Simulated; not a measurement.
# Counting the atoms in a cell of AlP

AlP, cubic, space group Pm3̄m (No. 221); a = 3.121 Å. The picture shows the structure after relaxing cell and atoms with PBE.

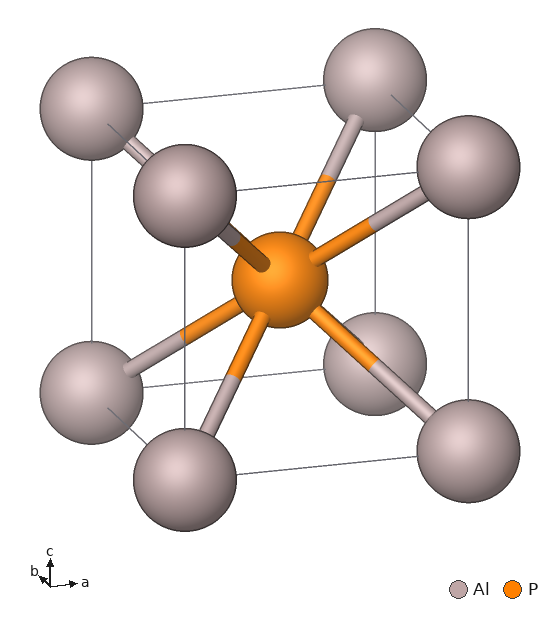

An atom on a face belongs half to this cell, one on an edge a quarter and one at a corner an eighth, since the neighbouring cells share it. That gives:

| element | place | drawn | share of each | atoms |
| --- | --- | --- | --- | --- |
| Al | at a corner | 8 | 1/8 | 1 |
| P | inside | 1 | 1 | 1 |

So the cell holds 1 Al and 1 P, which is one formula unit of AlP.

Its volume is 30.40 Å³ and the atoms in it weigh 57.96 u, so the density is 57.96 × 1.6605 / 30.40 = 3.17 g/cm³.

The structure was constructed for the calculation and doesn't come from an experiment.

Cost of the run (cell relaxation, PBE, AlP, 2 atoms, k-mesh 12×12×12, cutoff 420 eV): 0.97 s of wall time on 4 threads of Arm Neoverse V2, shared host.
